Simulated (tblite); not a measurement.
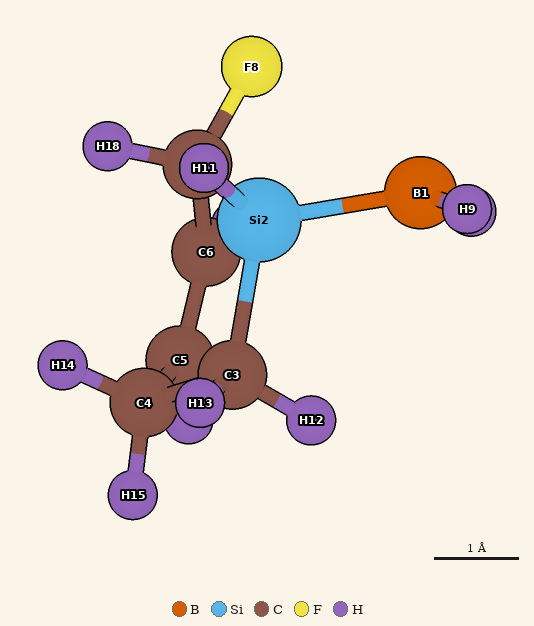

**Figure 1.** The starting structure (ball-and-stick view, seen at a tilt; atoms are numbered from 1 in the order of the input). Bond lengths as drawn: B–H 1.18 Å, B–Si 1.95 Å, C–C 1.35 to 1.55 Å, C–F 1.38 Å, C–H 1.08 to 1.12 Å, C–Si 1.87 Å and H–Si 1.47 Å.

Geometry relaxation, with input and output: C5H10BFSi

- system: C5H10BFSi
- method: GFN2-xTB geometry optimisation, gas phase (tblite 0.8.0)

**The input**
```
{"job": {"xc": "GFN2-xTB", "basis": "xTB", "kind": "relax"}, "charge": 0, "multiplicity": 1}
B      2.528700    -0.800400     0.195900
Si     0.957900     0.172300     0.828200
C     -0.497200    -1.002400     0.947900
C     -1.748600    -0.344600     0.308100
C     -1.488800     0.071500    -1.102500
C     -0.475800     0.893900    -1.435000
C      0.445600     1.489900    -0.395700
F      1.567100     2.042300    -0.990100
H      3.068400    -1.525600     0.955400
H      2.525100    -1.123200    -0.934200
H      1.237100     0.780000     2.142800
H     -0.268500    -1.942600     0.406800
H     -0.708700    -1.239600     2.019900
H     -2.051900     0.531700     0.912900
H     -2.588500    -1.073100     0.335400
H     -2.114300    -0.330600    -1.888800
H     -0.294300     1.129500    -2.475500
H     -0.102000     2.277000     0.156900
```

The first line tells a small driver script what to run in tblite; the rest is the geometry in Å.

Hardware: 1 CPU thread, shared host.

Run as:
```bash
OMP_NUM_THREADS=1 python <driver script> task.json out
```

**The program's output**
```
step      E/eV     max force
  0    -637.43260    2.133
  1    -637.57033    1.053
  2    -637.64142    0.773
  3    -637.68518    0.548
  4    -637.74122    0.450
  5    -637.75770    0.298
  6    -637.76771    0.243
  7    -637.77401    0.181
  8    -637.77920    0.184
  9    -637.78326    0.140
 10    -637.78646    0.113
 11    -637.78898    0.102
 12    -637.79104    0.098
 13    -637.79245    0.099
 14    -637.79331    0.077
 15    -637.79404    0.072
 16    -637.79499    0.096
 17    -637.79609    0.107
 18    -637.79703    0.102
 19    -637.79773    0.079
 20    -637.79840    0.065
 21    -637.79922    0.088
 22    -637.80015    0.093
 23    -637.80098    0.062
 24    -637.80168    0.067
 25    -637.80247    0.079
 26    -637.80366    0.123
 27    -637.80539    0.162
 28    -637.80756    0.154
 29    -637.80970    0.100
 30    -637.81129    0.079
 31    -637.81228    0.062
 32    -637.81297    0.056
 33    -637.81352    0.048
 34    -637.81398    0.049
 35    -637.81441    0.047
 36    -637.81486    0.057
 37    -637.81535    0.054
 38    -637.81584    0.050
 39    -637.81625    0.044
 40    -637.81659    0.046
 41    -637.81694    0.052
 42    -637.81746    0.050
 43    -637.81801    0.055
 44    -637.81857    0.053
 45    -637.81905    0.062
 46    -637.81950    0.063
 47    -637.81994    0.057
 48    -637.82040    0.053
 49    -637.82083    0.058
 50    -637.82125    0.076
 51    -637.82169    0.082
 52    -637.82228    0.071
 53    -637.82305    0.072
 54    -637.82399    0.072
 55    -637.82460    0.056
 56    -637.82533    0.075
 57    -637.82581    0.062
 58    -637.82612    0.081
 59    -637.82651    0.045
 60    -637.82674    0.040
 61    -637.82674    0.040
 62    -637.82682    0.038
 63    -637.82706    0.029
 64    -637.82715    0.032
 65    -637.82732    0.024
 66    -637.82741    0.032
 67    -637.82749    0.024
 68    -637.82756    0.028
 69    -637.82764    0.025
 70    -637.82771    0.018
 71    -637.82778    0.020
 72    -637.82788    0.026
 73    -637.82798    0.034
 74    -637.82808    0.031
 75    -637.82817    0.024
 76    -637.82827    0.028
 77    -637.82838    0.027
 78    -637.82847    0.024
 79    -637.82853    0.025
 80    -637.82858    0.022
 81    -637.82865    0.019
 82    -637.82873    0.027
 83    -637.82881    0.029
 84    -637.82887    0.022
 85    -637.82891    0.017
 86    -637.82895    0.019
 87    -637.82900    0.020
 88    -637.82904    0.021
 89    -637.82908    0.017
 90    -637.82910    0.013
 91    -637.82913    0.014
 92    -637.82915    0.011
 93    -637.82916    0.011
 94    -637.82917    0.009
 95    -637.82918    0.008
 96    -637.82920    0.012
 97    -637.82921    0.012
 98    -637.82923    0.009
 99    -637.82924    0.010
100    -637.82925    0.009
101    -637.82927    0.012
102    -637.82928    0.012
103    -637.82929    0.008
104    -637.82930    0.007
105    -637.82931    0.007
106    -637.82932    0.009
107    -637.82933    0.008
108    -637.82935    0.010
109    -637.82936    0.009
110    -637.82938    0.011
111    -637.82940    0.010
112    -637.82942    0.009
113    -637.82943    0.009
114    -637.82944    0.007
115    -637.82945    0.007
116    -637.82946    0.006
117    -637.82946    0.005
118    -637.82946    0.005
119    -637.82947    0.006
120    -637.82947    0.007
121    -637.82948    0.005
122    -637.82948    0.005
123    -637.82949    0.005
124    -637.82949    0.006
125    -637.82950    0.007
126    -637.82950    0.007
127    -637.82951    0.007
128    -637.82951    0.006
129    -637.82952    0.006
130    -637.82952    0.007
131    -637.82953    0.006
132    -637.82953    0.005
133    -637.82954    0.005
134    -637.82954    0.005
135    -637.82955    0.005
136    -637.82955    0.003
```

**Trajectory as extended XYZ (Å, eV, eV/Å), 12 frames, from step=0 to step=136**
```
18
Properties=species:S:1:pos:R:3:forces:R:3 step=0 energy=-637.43260
B     2.5287   -0.8004    0.1959   -0.6810  -1.0560  -0.0820
Si    0.9579    0.1723    0.8282    1.8790  -0.5370   0.8550
C    -0.4972   -1.0024    0.9479   -0.9210  -0.4440   0.3330
C    -1.7486   -0.3446    0.3081   -0.4570  -0.4680   0.3470
C    -1.4888    0.0715   -1.1025    0.9850   0.6960  -0.3120
C    -0.4758    0.8939   -1.4350   -0.5380  -0.4450   0.5040
C     0.4456    1.4899   -0.3957   -1.2330   0.3590  -0.7560
F     1.5671    2.0423   -0.9901   -0.1690   0.2860  -0.0260
H     3.0684   -1.5256    0.9554    0.2310   0.4090  -0.2270
H     2.5251   -1.1232   -0.9342    0.4210   0.1840   0.0560
H     1.2371    0.7800    2.1428   -0.3300   0.2730   0.1440
H    -0.2685   -1.9426    0.4068   -0.2430   0.4240   0.4290
H    -0.7087   -1.2396    2.0199    0.0910  -0.0260  -0.9140
H    -2.0519    0.5317    0.9129    0.1710  -0.3300  -0.1980
H    -2.5885   -1.0731    0.3354    0.3820   0.4160  -0.0150
H    -2.1143   -0.3306   -1.8888    0.0030   0.0240   0.1350
H    -0.2943    1.1295   -2.4755    0.1130   0.0850   0.1600
H    -0.1020    2.2770    0.1569    0.2950   0.1530  -0.4350
18
Properties=species:S:1:pos:R:3:forces:R:3 step=12 energy=-637.79104
B     2.4834   -0.9531    0.1810    0.0380   0.0250   0.0020
Si    1.0269    0.1385    0.8718   -0.0400   0.0590  -0.0250
C    -0.5265   -0.9957    0.9624    0.0410   0.0080   0.0160
C    -1.7561   -0.3473    0.3141    0.0000  -0.0190   0.0270
C    -1.4725    0.0700   -1.0948    0.0000   0.0030  -0.0210
C    -0.4792    0.8877   -1.4104    0.0510   0.0720  -0.0030
C     0.4158    1.4979   -0.3918    0.0060  -0.0350   0.0460
F     1.5064    2.0963   -1.0253   -0.0490  -0.0100   0.0490
H     3.1962   -1.5273    0.9030    0.0760  -0.0110   0.0610
H     2.6295   -1.1424   -0.9602   -0.0100  -0.0070  -0.0780
H     1.1432    0.8579    2.1645   -0.0380  -0.0140  -0.0470
H    -0.3104   -1.9286    0.4362   -0.0590  -0.0030   0.0450
H    -0.7567   -1.2619    1.9949    0.0080   0.0120  -0.0560
H    -2.0440    0.5262    0.9048   -0.0120   0.0130   0.0140
H    -2.5867   -1.0554    0.3288   -0.0450   0.0210   0.0130
H    -2.1067   -0.3328   -1.8699   -0.0060  -0.0200  -0.0190
H    -0.2654    1.1533   -2.4350   -0.0140  -0.0230  -0.0420
H    -0.1059    2.3230    0.1141    0.0520  -0.0690   0.0180
18
Properties=species:S:1:pos:R:3:forces:R:3 step=24 energy=-637.80168
B     2.5141   -0.9547    0.1758    0.0600   0.0150  -0.0220
Si    1.0279    0.1045    0.8529    0.0140   0.0060  -0.0130
C    -0.5401   -1.0005    0.9572   -0.0320   0.0090   0.0010
C    -1.7625   -0.3318    0.3136   -0.0140   0.0150  -0.0180
C    -1.4767    0.0763   -1.0988    0.0130  -0.0270  -0.0050
C    -0.4784    0.8899   -1.4150   -0.0050  -0.0410  -0.0140
C     0.4189    1.4768   -0.3880   -0.0300   0.0200  -0.0240
F     1.4961    2.1120   -1.0010    0.0100  -0.0100  -0.0040
H     3.2748   -1.4725    0.8953    0.0210   0.0250   0.0250
H     2.6479   -1.1565   -0.9669   -0.0080  -0.0210  -0.0260
H     1.1005    0.8472    2.1320    0.0380  -0.0250   0.0490
H    -0.3629   -1.9513    0.4515   -0.0030  -0.0030   0.0210
H    -0.7610   -1.2319    1.9978   -0.0400  -0.0490   0.0060
H    -2.0309    0.5496    0.9032    0.0070  -0.0010  -0.0010
H    -2.6091   -1.0216    0.3348   -0.0100   0.0220   0.0160
H    -2.1027   -0.3402   -1.8743   -0.0130   0.0240   0.0040
H    -0.2632    1.1405   -2.4437    0.0270   0.0150   0.0120
H    -0.1014    2.2704    0.1620   -0.0350   0.0260  -0.0080
18
Properties=species:S:1:pos:R:3:forces:R:3 step=37 energy=-637.81535
B     2.5692   -0.9278    0.1516    0.0030  -0.0110   0.0150
Si    1.0206    0.0413    0.8390    0.0280  -0.0050   0.0280
C    -0.5849   -1.0123    0.9577    0.0250   0.0050   0.0130
C    -1.7788   -0.2960    0.3069   -0.0150  -0.0220   0.0310
C    -1.4879    0.0741   -1.1130    0.0180  -0.0150   0.0010
C    -0.4698    0.8637   -1.4254    0.0240   0.0120   0.0060
C     0.4062    1.4415   -0.3768    0.0250   0.0140   0.0300
F     1.4803    2.1125   -0.9530    0.0110  -0.0180  -0.0220
H     3.4234   -1.2738    0.8731   -0.0160   0.0360  -0.0270
H     2.6830   -1.2153   -0.9756   -0.0260  -0.0030   0.0000
H     1.1379    0.7450    2.1417   -0.0120   0.0030  -0.0200
H    -0.4430   -1.9792    0.4707   -0.0250   0.0340  -0.0280
H    -0.8254   -1.2262    1.9992    0.0050   0.0010  -0.0120
H    -1.9922    0.6101    0.8811    0.0020   0.0090   0.0150
H    -2.6598   -0.9364    0.3581   -0.0420  -0.0290  -0.0190
H    -2.1214   -0.3348   -1.8848   -0.0130  -0.0160  -0.0060
H    -0.2270    1.1099   -2.4476    0.0150  -0.0020  -0.0240
H    -0.1394    2.2097    0.1857   -0.0060   0.0070   0.0180
18
Properties=species:S:1:pos:R:3:forces:R:3 step=49 energy=-637.82083
B     2.5714   -0.9078    0.1393    0.0070  -0.0170   0.0130
Si    1.0135    0.0214    0.8558    0.0080   0.0290  -0.0030
C    -0.6054   -1.0115    0.9546   -0.0210   0.0000   0.0010
C    -1.7979   -0.2804    0.3161    0.0020  -0.0040  -0.0510
C    -1.4869    0.0745   -1.1045    0.0260   0.0180  -0.0280
C    -0.4537    0.8470   -1.4131    0.0120   0.0230   0.0010
C     0.4187    1.4282   -0.3637    0.0050   0.0120   0.0050
F     1.4985    2.0864   -0.9438    0.0120  -0.0140   0.0050
H     3.4959   -1.1333    0.8198   -0.0080   0.0160  -0.0320
H     2.6297   -1.2661   -0.9723   -0.0180  -0.0070   0.0130
H     1.1374    0.7275    2.1552   -0.0290  -0.0060   0.0060
H    -0.4780   -1.9619    0.4336    0.0170  -0.0100   0.0110
H    -0.8451   -1.2546    1.9885   -0.0090  -0.0050   0.0290
H    -2.0123    0.6289    0.8870    0.0400  -0.0420  -0.0030
H    -2.6841   -0.9173    0.3539    0.0040   0.0040   0.0270
H    -2.1065   -0.3485   -1.8812   -0.0100   0.0180   0.0100
H    -0.1841    1.0722   -2.4344   -0.0250  -0.0180  -0.0060
H    -0.1199    2.2019    0.1975   -0.0110   0.0040   0.0000
18
Properties=species:S:1:pos:R:3:forces:R:3 step=61 energy=-637.82674
B     2.5592   -0.8831    0.1308    0.0160  -0.0020  -0.0070
Si    0.9988    0.0091    0.8837   -0.0040  -0.0170  -0.0020
C    -0.6184   -1.0291    0.9557   -0.0020   0.0120  -0.0070
C    -1.7969   -0.2778    0.3140    0.0020   0.0030  -0.0070
C    -1.4762    0.0780   -1.1038   -0.0030   0.0110   0.0010
C    -0.4318    0.8373   -1.4077    0.0030  -0.0030  -0.0020
C     0.4367    1.4165   -0.3549    0.0040  -0.0030   0.0050
F     1.5326    2.0542   -0.9271    0.0110  -0.0160   0.0010
H     3.5678   -0.9559    0.7173   -0.0150   0.0040  -0.0120
H     2.5320   -1.3480   -0.9424    0.0020  -0.0150   0.0160
H     1.0817    0.7093    2.1875    0.0010   0.0090   0.0140
H    -0.4863   -1.9736    0.4245   -0.0020   0.0060   0.0160
H    -0.8760   -1.2830    1.9840    0.0160   0.0020  -0.0090
H    -1.9862    0.6310    0.8928   -0.0080  -0.0030  -0.0120
H    -2.6967   -0.8949    0.3547    0.0080   0.0000  -0.0060
H    -2.1020   -0.3281   -1.8844    0.0050  -0.0180   0.0120
H    -0.1511    1.0414   -2.4304   -0.0170   0.0360   0.0000
H    -0.0961    2.2027    0.1940   -0.0170  -0.0040  -0.0020
18
Properties=species:S:1:pos:R:3:forces:R:3 step=74 energy=-637.82808
B     2.5600   -0.8889    0.1323    0.0020   0.0000  -0.0020
Si    1.0002    0.0073    0.8829    0.0000   0.0310  -0.0050
C    -0.6172   -1.0263    0.9587    0.0090  -0.0090  -0.0080
C    -1.7944   -0.2822    0.3091   -0.0060   0.0020   0.0050
C    -1.4742    0.0764   -1.1080   -0.0050   0.0080   0.0050
C    -0.4367    0.8458   -1.4097   -0.0010   0.0040   0.0080
C     0.4351    1.4163   -0.3537    0.0080  -0.0030   0.0010
F     1.5367    2.0473   -0.9232   -0.0060   0.0050  -0.0080
H     3.5725   -0.9463    0.7128   -0.0030   0.0050  -0.0030
H     2.5282   -1.3763   -0.9303   -0.0020  -0.0130   0.0040
H     1.0859    0.7099    2.1864    0.0040   0.0020   0.0010
H    -0.4840   -1.9729    0.4335    0.0040  -0.0280   0.0060
H    -0.8731   -1.2746    1.9884   -0.0050   0.0020  -0.0060
H    -1.9908    0.6274    0.8832   -0.0080   0.0120   0.0070
H    -2.6914   -0.9028    0.3490   -0.0040  -0.0100  -0.0110
H    -2.0995   -0.3332   -1.8871    0.0010   0.0080   0.0000
H    -0.1708    1.0745   -2.4314    0.0080  -0.0040   0.0090
H    -0.0953    2.2048    0.1954    0.0030  -0.0110  -0.0020
18
Properties=species:S:1:pos:R:3:forces:R:3 step=86 energy=-637.82895
B     2.5585   -0.8958    0.1333   -0.0010  -0.0030   0.0020
Si    1.0022    0.0113    0.8790    0.0010  -0.0130  -0.0050
C    -0.6139   -1.0269    0.9587   -0.0020   0.0050  -0.0030
C    -1.7941   -0.2905    0.3041   -0.0010   0.0010   0.0070
C    -1.4743    0.0821   -1.1099   -0.0060  -0.0010   0.0100
C    -0.4395    0.8563   -1.4078   -0.0060  -0.0080  -0.0010
C     0.4369    1.4215   -0.3535   -0.0050   0.0060  -0.0130
F     1.5336    2.0540   -0.9301    0.0150   0.0030   0.0110
H     3.5770   -0.9271    0.7049    0.0040   0.0030  -0.0060
H     2.5176   -1.4235   -0.9097   -0.0030  -0.0010   0.0050
H     1.0933    0.7134    2.1822   -0.0010   0.0020   0.0030
H    -0.4784   -1.9813    0.4470    0.0040   0.0080  -0.0010
H    -0.8717   -1.2630    1.9911    0.0010  -0.0030  -0.0090
H    -2.0021    0.6128    0.8848   -0.0060   0.0060  -0.0080
H    -2.6862   -0.9195    0.3339    0.0080  -0.0050   0.0000
H    -2.1016   -0.3194   -1.8917    0.0050   0.0050   0.0020
H    -0.1761    1.0934   -2.4283   -0.0020  -0.0060   0.0040
H    -0.0899    2.2086    0.2006   -0.0040   0.0000   0.0000
18
Properties=species:S:1:pos:R:3:forces:R:3 step=98 energy=-637.82923
B     2.5584   -0.8988    0.1341   -0.0050   0.0000   0.0040
Si    1.0041    0.0128    0.8793   -0.0050  -0.0020   0.0070
C    -0.6127   -1.0237    0.9581    0.0000   0.0010   0.0000
C    -1.7956   -0.2919    0.3034    0.0000   0.0020   0.0010
C    -1.4750    0.0851   -1.1091    0.0000  -0.0030  -0.0010
C    -0.4387    0.8573   -1.4072   -0.0050   0.0060   0.0030
C     0.4377    1.4231   -0.3531    0.0030  -0.0020   0.0010
F     1.5360    2.0564   -0.9259    0.0000   0.0010  -0.0030
H     3.5832   -0.9153    0.6948    0.0020   0.0050  -0.0040
H     2.5091   -1.4465   -0.8982   -0.0030   0.0000   0.0010
H     1.0962    0.7162    2.1826    0.0000  -0.0040  -0.0070
H    -0.4749   -1.9768    0.4448    0.0020   0.0020   0.0000
H    -0.8706   -1.2627    1.9897    0.0010  -0.0020  -0.0020
H    -2.0132    0.6093    0.8839    0.0060   0.0030   0.0020
H    -2.6824   -0.9283    0.3301    0.0010   0.0020  -0.0040
H    -2.1028   -0.3126   -1.8923   -0.0010  -0.0040  -0.0010
H    -0.1772    1.0936   -2.4283    0.0040   0.0000   0.0050
H    -0.0902    2.2091    0.2016   -0.0010  -0.0030  -0.0040
18
Properties=species:S:1:pos:R:3:forces:R:3 step=111 energy=-637.82940
B     2.5551   -0.8974    0.1352    0.0040   0.0010  -0.0060
Si    1.0023    0.0126    0.8838    0.0040  -0.0030  -0.0090
C    -0.6130   -1.0251    0.9563   -0.0050  -0.0010   0.0020
C    -1.7950   -0.2898    0.3040   -0.0020   0.0010  -0.0040
C    -1.4736    0.0844   -1.1090   -0.0010   0.0030  -0.0020
C    -0.4365    0.8560   -1.4066    0.0000   0.0000   0.0030
C     0.4382    1.4221   -0.3513    0.0020  -0.0010  -0.0010
F     1.5371    2.0549   -0.9234    0.0000   0.0020   0.0020
H     3.5889   -0.8944    0.6799   -0.0050   0.0000  -0.0070
H     2.4936   -1.4602   -0.8886    0.0070   0.0000   0.0070
H     1.0944    0.7161    2.1856   -0.0040   0.0030   0.0090
H    -0.4731   -1.9750    0.4375   -0.0030   0.0010  -0.0010
H    -0.8723   -1.2707    1.9857   -0.0010  -0.0010   0.0070
H    -2.0085    0.6125    0.8844    0.0050  -0.0020   0.0000
H    -2.6840   -0.9230    0.3313    0.0010   0.0000   0.0000
H    -2.1005   -0.3153   -1.8918    0.0020  -0.0010  -0.0030
H    -0.1709    1.0903   -2.4271   -0.0030  -0.0020   0.0050
H    -0.0907    2.2081    0.2024    0.0020  -0.0010  -0.0040
18
Properties=species:S:1:pos:R:3:forces:R:3 step=123 energy=-637.82949
B     2.5546   -0.8968    0.1335    0.0000   0.0040   0.0000
Si    1.0014    0.0112    0.8846    0.0010   0.0000   0.0020
C    -0.6144   -1.0264    0.9564    0.0020   0.0000   0.0010
C    -1.7950   -0.2892    0.3038    0.0000  -0.0010   0.0010
C    -1.4722    0.0846   -1.1089   -0.0040   0.0020   0.0000
C    -0.4351    0.8562   -1.4056   -0.0010  -0.0010   0.0000
C     0.4389    1.4222   -0.3500    0.0020  -0.0020   0.0000
F     1.5383    2.0548   -0.9212    0.0020   0.0010   0.0010
H     3.5937   -0.8776    0.6670    0.0010   0.0020   0.0010
H     2.4897   -1.4752   -0.8811    0.0000   0.0010   0.0000
H     1.0891    0.7144    2.1878    0.0020  -0.0040  -0.0030
H    -0.4751   -1.9758    0.4367   -0.0030   0.0000   0.0010
H    -0.8741   -1.2726    1.9857   -0.0010   0.0010   0.0000
H    -2.0061    0.6134    0.8845   -0.0010   0.0000  -0.0020
H    -2.6851   -0.9207    0.3310   -0.0010   0.0000  -0.0010
H    -2.0977   -0.3153   -1.8927   -0.0030  -0.0020  -0.0010
H    -0.1696    1.0906   -2.4259    0.0010   0.0000  -0.0010
H    -0.0903    2.2086    0.2028    0.0020  -0.0020   0.0010
18
Properties=species:S:1:pos:R:3:forces:R:3 step=136 energy=-637.82955
B     2.5574   -0.8940    0.1317    0.0000   0.0000  -0.0010
Si    1.0011    0.0064    0.8848   -0.0030   0.0000  -0.0010
C    -0.6175   -1.0266    0.9566   -0.0020  -0.0010   0.0010
C    -1.7967   -0.2875    0.3033    0.0000   0.0000  -0.0010
C    -1.4729    0.0851   -1.1094    0.0000   0.0020   0.0000
C    -0.4340    0.8549   -1.4053    0.0000  -0.0010   0.0000
C     0.4403    1.4191   -0.3489    0.0000  -0.0010  -0.0010
F     1.5399    2.0522   -0.9189    0.0000   0.0000   0.0020
H     3.5999   -0.8574    0.6574    0.0020   0.0010   0.0010
H     2.4917   -1.4815   -0.8774    0.0010  -0.0010  -0.0030
H     1.0898    0.7073    2.1887    0.0020   0.0020   0.0010
H    -0.4819   -1.9773    0.4382    0.0020   0.0000   0.0010
H    -0.8779   -1.2703    1.9864   -0.0010  -0.0020   0.0010
H    -2.0065    0.6158    0.8834    0.0000  -0.0010   0.0000
H    -2.6880   -0.9174    0.3305    0.0010   0.0010   0.0010
H    -2.0983   -0.3145   -1.8935   -0.0010   0.0000   0.0000
H    -0.1667    1.0879   -2.4255    0.0010   0.0010   0.0010
H    -0.0884    2.2041    0.2062    0.0010   0.0000  -0.0030
```

**Key numbers**

```csv
quantity,value
outcome,converged
total energy,−637.8295 eV
wall time,1.1 s
peak memory,0.2 GiB
```

Hardware used: one thread of Intel Xeon at 2.6 GHz. The machine was shared with other jobs.
